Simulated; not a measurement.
# Run report: IBr (charge +1), geometry relaxation

System: IBr (iodine monobromide), charge +1, multiplicity 2.
Method: B3LYP/def2-TZVP, UKS, dispersion D4, core potentials def2-TZVP.

The geometry was optimised with B3LYP-D4/def2-TZVP. Figures and captions count atoms from 1; the log counts them from 0 in places.

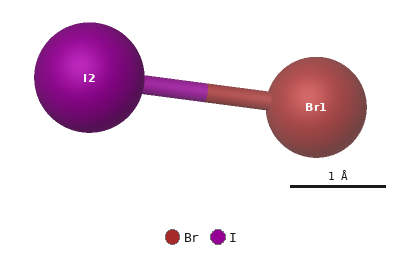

Fig. 1: The structure as given in the input (ball-and-stick view, seen at a tilt; atoms are numbered from 1 in the order of the input).

Input:
```yaml
basis:
  gaussian:
    orbitals: def2-TZVP
crystal:
  periodic: [false, false, false]
  atoms:
    - {symbol: Br, position_ang: [0.000000, 0.000000, -0.020963]}
    - {symbol: I, position_ang: [-0.000000, -0.000000, 2.478933]}
total_charge: 1
magnetization:
  spin_polarized: true
  initial_magnetization: 1
hamiltonian:
  xc: {name: B3LYP}
  dispersion: d4
relax: {}
```

Run on 1 thread of Arm Neoverse V1, 24 GiB of memory available, shared host.

Command:
```bash
dft run run.yaml --threads 1 --pin off --max-ram 3480MiB --events-out events.jsonl --progress --plain --runs-dir runs
```

Log:
```
The last accepted step is kept in runs//last_step.txt (removed where the run ends without a failure and the disk answers)
Functional definition: B3LYP
  name "B3LYP"
  parameter a0 = 0.2
  parameter ax = 0.72
  parameter ac = 0.81
  exchange = (1 - a0 - ax)*slater_x + ax*b88_x + a0*exact_x
  correlation = (1 - ac)*vwn_rpa_c + ac*lyp_c
834 factors; integrals over basis functions are off by at most 3.4e-4 eV
mean field evaluation 1: about -78139.1482 eV, gradient 1.7e1 eV
mean field evaluation 2: about -78130.0937 eV, gradient 4.2e1 eV
mean field evaluation 4: about -78140.9550 eV, gradient 2.3e0 eV
mean field evaluation 8: about -78141.0015 eV, gradient 9.2e-2 eV
mean field evaluation 16: about -78141.0016 eV, gradient 8.7e-5 eV
mean field evaluation 32: about -78139.9818 eV, gradient 4.4e0 eV
mean field -78141.00159668 eV, -2871.6288428047 hartree, gradient 3.2e-5 eV, S^2 0.752865; 2 other end points of the search recorded, 0 dependent functions left out
the calculation of the forces begins
reference -78141.00178432 eV, -2871.6288497003 hartree; 30, 29 occupied and 68, 69 virtual orbitals, 834 factors
relax step   1: F+E_penalty+E_count = -78141.07606381 eV  Δ(F+E_penalty+E_count) = +0.000e0 eV  max|allowed force component| = 1.191e0 eV/Å  Δτ_max = 0.0000 Å  (64 SCF iters, accepted)
these checks for a lower state are left out or cut short: starts, cluster_reference, orbital_swaps, neighbouring_geometries, increment
834 factors; integrals over basis functions are off by at most 3.7e-4 eV
mean field -78140.99365466 eV, -2871.6285509409 hartree, gradient 1.2e-5 eV, S^2 0.752908; 0 other end points of the search recorded, 0 dependent functions left out
the calculation of the forces begins
reference -78140.99383901 eV, -2871.6285577157 hartree; 30, 29 occupied and 68, 69 virtual orbitals, 834 factors
relax step   2: F+E_penalty+E_count = -78141.06871322 eV  Δ(F+E_penalty+E_count) = +7.351e-3 eV  max|allowed force component| = 1.631e0 eV/Å  Δτ_max = 0.0871 Å  (37 SCF iters, rejected (line search))
these checks for a lower state are left out or cut short: starts, cluster_reference, orbital_swaps, neighbouring_geometries, increment
834 factors; integrals over basis functions are off by at most 3.6e-4 eV
mean field -78141.05846636 eV, -2871.6309327270 hartree, gradient 1.1e-5 eV, S^2 0.752888; 0 other end points of the search recorded, 0 dependent functions left out
the calculation of the forces begins
reference -78141.05865239 eV, -2871.6309395633 hartree; 30, 29 occupied and 68, 69 virtual orbitals, 834 factors
relax step   3: F+E_penalty+E_count = -78141.13325947 eV  Δ(F+E_penalty+E_count) = -5.720e-2 eV  max|allowed force component| = 5.116e-2 eV/Å  Δτ_max = 0.0434 Å  (38 SCF iters, accepted)
these checks for a lower state are left out or cut short: starts, cluster_reference, orbital_swaps, neighbouring_geometries, increment
834 factors; integrals over basis functions are off by at most 3.6e-4 eV
mean field -78141.05853613 eV, -2871.6309352909 hartree, gradient 1.3e-5 eV, S^2 0.752889; 0 other end points of the search recorded, 0 dependent functions left out
the calculation of the forces begins
reference -78141.05872209 eV, -2871.6309421248 hartree; 30, 29 occupied and 68, 69 virtual orbitals, 834 factors
relax step   4: F+E_penalty+E_count = -78141.13334096 eV  Δ(F+E_penalty+E_count) = -8.148e-5 eV  max|allowed force component| = 4.536e-3 eV/Å  Δτ_max = 0.0017 Å  (31 SCF iters, accepted)
834 factors; integrals over basis functions are off by at most 3.6e-4 eV
mean field evaluation 64: about -78141.0402 eV, gradient 5.0e-1 eV
```

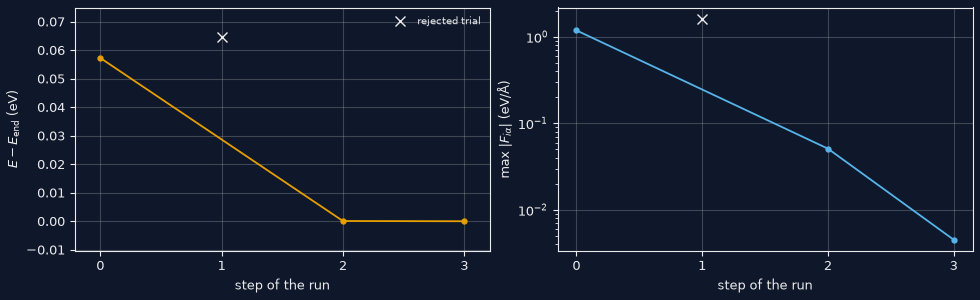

Fig. 2: Progress of the relaxation, step by step (the first geometry is step 0 here and step 1 in the log).

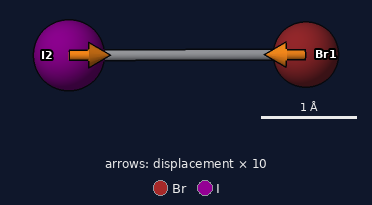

Fig. 3: The starting structure with the displacements as orange arrows, magnified 10 times (ball-and-stick view, seen on its broad side). The two geometries are laid on each other by the best rigid fit. The largest moves after the best rigid fit, 0.045 Å, are those of Br1 and I2. Largest moves by element: I 0.045 Å, Br 0.045 Å. Distances before and after: Br1–I2 2.500 → 2.410 Å. After 3 geometry steps the energy has fallen by 0.057 eV. The largest force component goes from 1.2 to 0.0045 eV/Å. The line search rejected the trial step at point 1 (counted from 0) and went back. (Atoms are counted from 1 in the order of the input.)

```
mean field -78141.05853613 eV, -2871.6309352909 hartree, gradient 1.3e-5 eV, S^2 0.752889; 2 other end points of the search recorded, 0 dependent functions left out
the calculation of the forces begins
reference -78141.05872209 eV, -2871.6309421248 hartree; 30, 29 occupied and 68, 69 virtual orbitals, 834 factors
Total energy: -78141.13352691 eV, -2871.6336911515 hartree
Atom 0 at     0.000000     0.000000     0.024200 Å, force    -0.000000    -0.000000    -0.004536 eV/Å
Atom 1 at    -0.000000    -0.000000     2.433770 Å, force     0.000000    -0.000000     0.004536 eV/Å
Dipole moment:    -0.000000    -0.000000     0.153310 e Å
```

Trajectory as extended XYZ (Å, eV, eV/Å), 4 frames, from step=1 to step=4:
```
2
Properties=species:S:1:pos:R:3:forces:R:3 step=1 energy=-78141.07606
Br    0.0000    0.0000   -0.0210    0.0000   0.0000   1.1913
I     0.0000    0.0000    2.4789    0.0000   0.0000  -1.1913
2
Properties=species:S:1:pos:R:3:forces:R:3 step=2 energy=-78141.06871 accepted=F
Br    0.0000    0.0000    0.0662    0.0000   0.0000  -1.6313
I     0.0000    0.0000    2.3918    0.0000   0.0000   1.6313
2
Properties=species:S:1:pos:R:3:forces:R:3 step=3 energy=-78141.13326
Br    0.0000    0.0000    0.0225    0.0000   0.0000   0.0512
I     0.0000    0.0000    2.4355    0.0000   0.0000  -0.0512
2
Properties=species:S:1:pos:R:3:forces:R:3 step=4 energy=-78141.13334
Br    0.0000    0.0000    0.0242    0.0000   0.0000  -0.0045
I     0.0000    0.0000    2.4338    0.0000   0.0000   0.0045
```

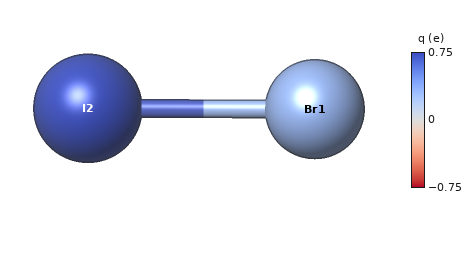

Fig. 4: Mulliken charges, as the colour of each atom (ball-and-stick view, seen on its broad side; atoms are numbered from 1 in the order of the input). By element: Br +0.28 and I +0.72 e.

Key numbers:

- outcome: converged
- total energy: −2871.633691 hartree
- SCF energy: −2871.630942 hartree
- dispersion energy: −0.002749 hartree
- basis functions: 98
- largest force: 0.005 eV/Å
- ⟨S²⟩: 0.753
- SCF solution under orbital rotations: stable
- wall time: 33 s
- peak memory: 0.26 GiB
